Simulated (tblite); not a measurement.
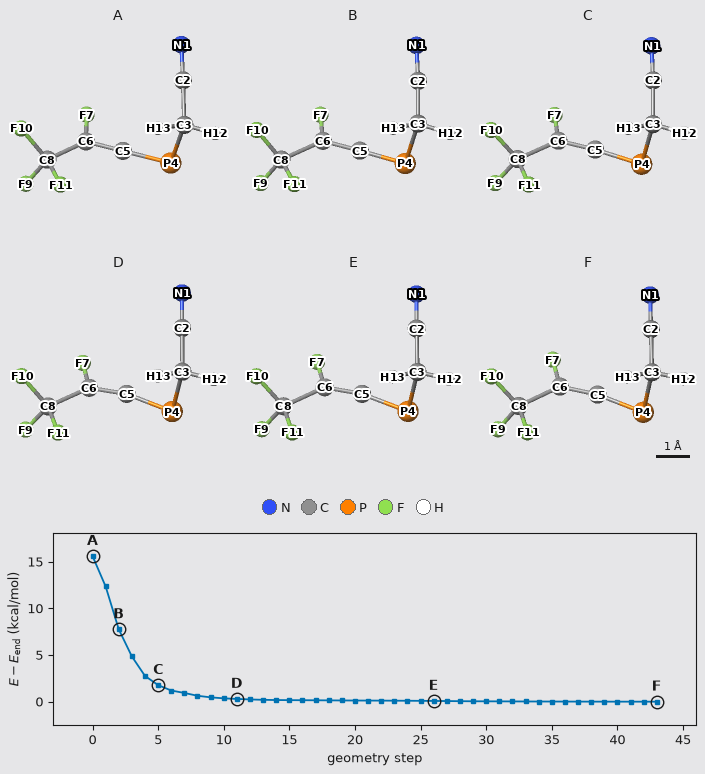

Frames of a relaxation of C5H2F4NP, marked on the history of the run. The picture is a ball-and-stick view, seen from a free direction.

The calculation used tblite, GFN2-xTB geometry optimisation, gas phase. 

**What happens along the run?**

After 43 geometry steps the energy has fallen by 15.6 kcal/mol. The atom that moves furthest after the best rigid fit is C5 (0.20 Å). By element the largest moves are C 0.20 Å, F 0.19 Å, N 0.17 Å, P 0.11 Å, H 0.09 Å. Some distances before and after: C6–C8 1.465 → 1.517 Å, C8–F10 1.387 → 1.337 Å, P4–C5 1.678 → 1.634 Å, C8–F11 1.385 → 1.343 Å. Among the angles between lasting bonds that change: F7–C6–C8 125.9° → 112.4°, C3–P4–C5 110.9° → 99.3°, P4–C5–C6 179.7° → 171.0°. Cost: 0.25 s on 1 thread of Arm Neoverse V2 (shared host). From step 0 to 2: C5 moves most (0.08 Å), energy −7.86 kcal/mol. From step 2 to 5: P4 moves most (0.05 Å), energy −5.98 kcal/mol. From step 5 to 11: C5 moves most (0.10 Å), energy −1.48 kcal/mol. From step 11 to 26: N1 moves most (0.08 Å), energy −0.22 kcal/mol. From step 26 to 43: F7 moves most (0.10 Å), energy −0.08 kcal/mol.
